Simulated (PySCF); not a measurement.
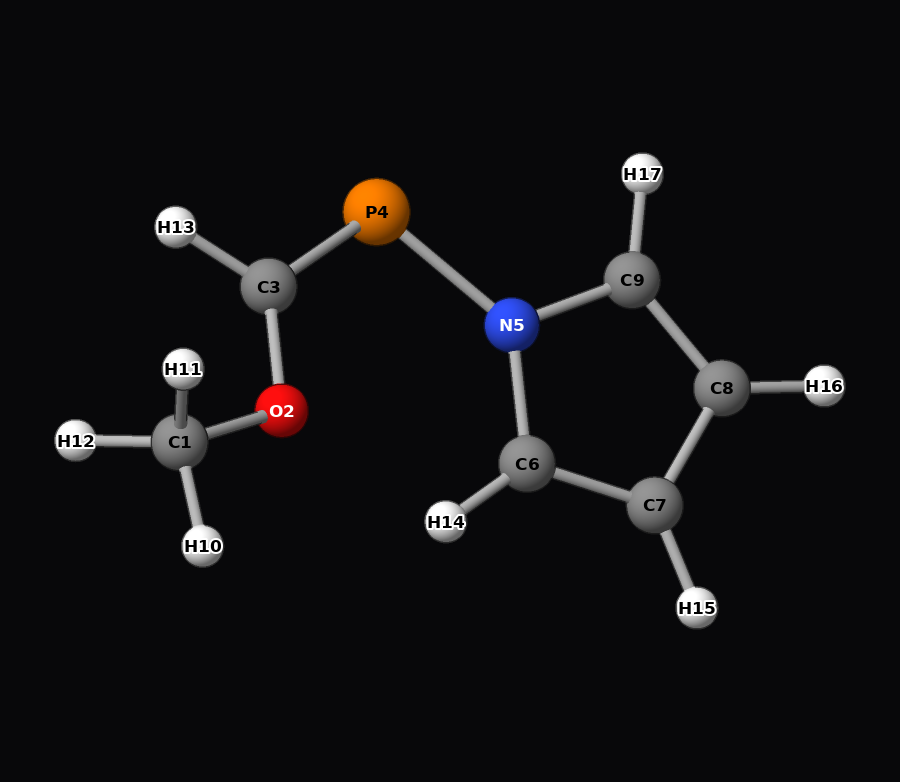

The questions are on Mulliken charges. The geometry was computed by an optimisation with GFN2-xTB. No frequency run is at hand to confirm it as a minimum. Level of theory: PBE0/pcSseg-1, gas phase (PySCF 2.14.0).

List the Mulliken charges.

| atom | value (e) |
| --- | --- |
| C1 | −0.04 |
| O2 | −0.45 |
| C3 | −0.16 |
| P4 | 0.46 |
| N5 | −0.69 |
| C6 | 0.19 |
| C7 | −0.18 |
| C8 | −0.16 |
| C9 | 0.15 |
| H10 | 0.13 |
| H11 | 0.11 |
| H12 | 0.11 |
| H13 | 0.14 |
| H14 | 0.11 |
| H15 | 0.08 |
| H16 | 0.08 |
| H17 | 0.10 |

Mulliken values depend strongly on the basis set and can even reverse the polarity of a bond. The geometry is semi-empirical. Around P such bond lengths and angles can be off by a tenth of an ångström or more and by several degrees, and values that hang on the shape move with them.

Cost: the PBE0/pcSseg-1 NMR shielding run behind this (17 atoms in its input) needed 55 s of wall time on one thread of Intel Xeon at 2.7 GHz, with a peak memory of 0.9 GiB. The host was shared with other jobs, which can slow a run.
